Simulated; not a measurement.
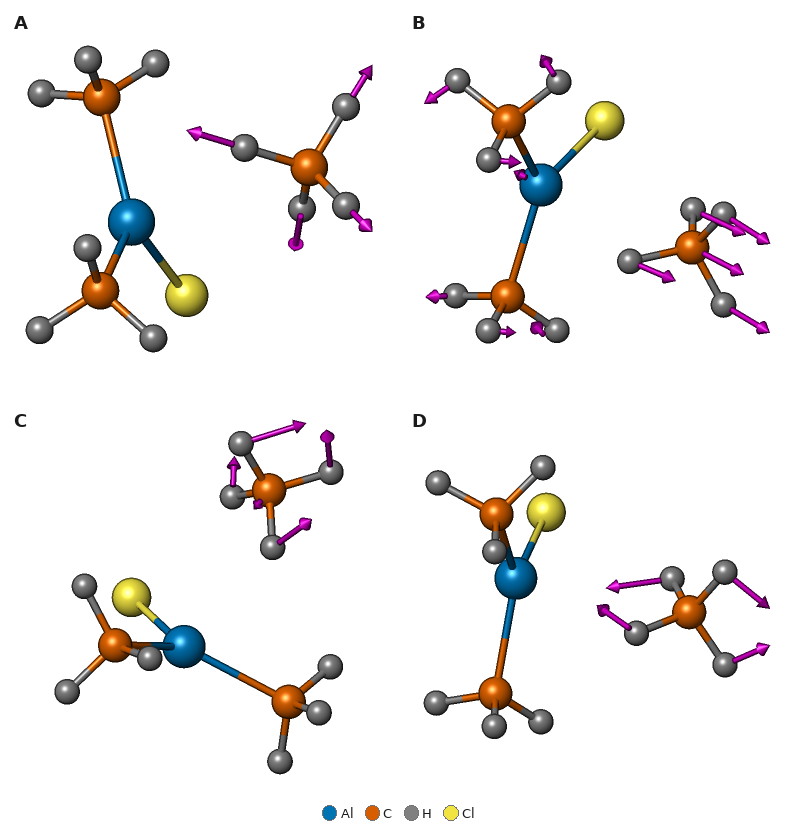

4 normal modes of one molecule or complex, as arrows. Harmonic vibrations computed with RKS PBE0-D4/def2-TZVP at a stationary point of the same level. It is a saddle point of order 1.

Match the panels to the wavenumbers 93 cm⁻¹, 1338 cm⁻¹, 1565 cm⁻¹, 3025 cm⁻¹.

A: 3025 cm⁻¹, in-phase stretching of 4 C–H bonds
B: 93 cm⁻¹
C: 1338 cm⁻¹, H–C–H bending
D: 1565 cm⁻¹, H–C–H bending

Time and hardware: the PBE0-D4/def2-TZVP vibrational analysis behind this (15 atoms in its input) took 2.7 min on 8 threads of Arm Neoverse V1. The host was shared, and the program was a development build.
